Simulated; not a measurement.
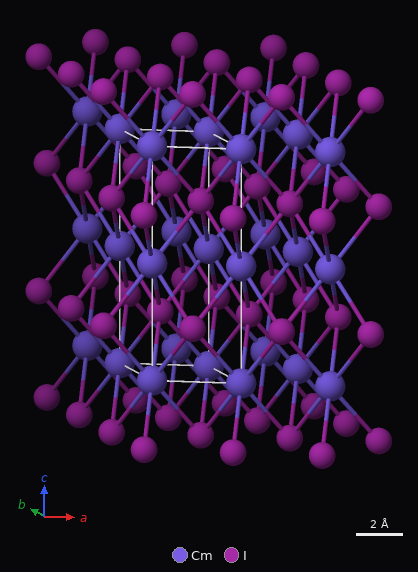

Crystalline CmI (built on the LaI-type type) (coarse preliminary run), before the relaxation. The picture is a ball-and-stick view of the cell of the calculation, repeated 2 × 2 × 1 with one cell outlined, seen slightly off an axis.

Case: volume 34.658 Å^3/atom.

Theory: DFT PBE, scalar-relativistic, plane waves, PAW.

Input file:
```yaml
crystal:
  lattice:
    - [3.9205256899, -1.0e-10, 0.0]
    - [-1.9602628449, 3.3952748437, 0.0]
    - [0.0, 0.0, 10.4146124198]
  atoms:
    - { symbol: Cm, position: [0.0, 0.0, 0.0], spin: 7.4 }
    - { symbol: Cm, position: [0.0, 0.0, 0.5], spin: 7.4 }
    - { symbol: I, position: [0.3333333333, 0.6666666667, 0.25] }
    - { symbol: I, position: [0.6666666667, 0.3333333333, 0.75] }
basis:
  ecutwfc: 420
  ecutrho_ratio: 4
kpoints:
  mp_grid: { grid: [6, 6, 2] }
hamiltonian:
  xc: pbe
scf:
  occupations: { method: gaussian, width: 0.05 }
output:
  forces: true
  stress: true
  eigenvalues: true
  populations: true
magnetization:
  spin_polarized: true
relax:
  f_tol: 0.04
  max_steps: 40
  cell: { stress_tol: 0.4, fix: [volume] }
```

Launched with:
```bash
dft run input.yaml --threads 2 --pin off --max-ram 3072MiB --backend cpu --events-out ev --progress --plain --runs-dir out
```

What does the optimiser find from here?

Over 1 accepted move (2 points after the start) the energy falls by 0.5 meV per atom. All forces vanish by symmetry, so only the cell relaxes. The pressure goes from −2.75 to −2.80 GPa. At 1 point the geometry stayed and the basis and grid were re-selected for the new cell (energy shift of less than 0.05 meV per atom at most each time). The atoms keep their places relative to the cell (all moves are under 0.005 Å). The drawn cell changes at constant volume: a = b 3.921 → 3.934 Å (+0.3 %), c 10.415 → 10.345 Å (−0.7 %). Among the contacts that change: Cm1–I3 3.450 → 3.442 Å. The space group stays P6_3/mmc (No. 194). The run may lie on a higher electronic state than the lowest, so the end point isn't shown to be the ground-state structure.

The structure at the end:

```xyz
4
Lattice="3.9337 0.0000 0.0000 -1.9668 3.4067 0.0000 0.0000 0.0000 10.3451" Properties=species:S:1:pos:R:3 pbc="T T T"
Cm    3.9337    0.0000    0.0000
Cm    3.9337    0.0000    5.1726
I     0.0000    2.2711    2.5863
I     1.9668    1.1356    7.7588
```

Cost: the PBE fixed-volume relaxation behind this (4 atoms in its input) took 26 s of wall time on 2 threads of Arm Neoverse V1, with a peak memory of 0.54 GiB. The host was shared, so the time is rough. The program was a development build.
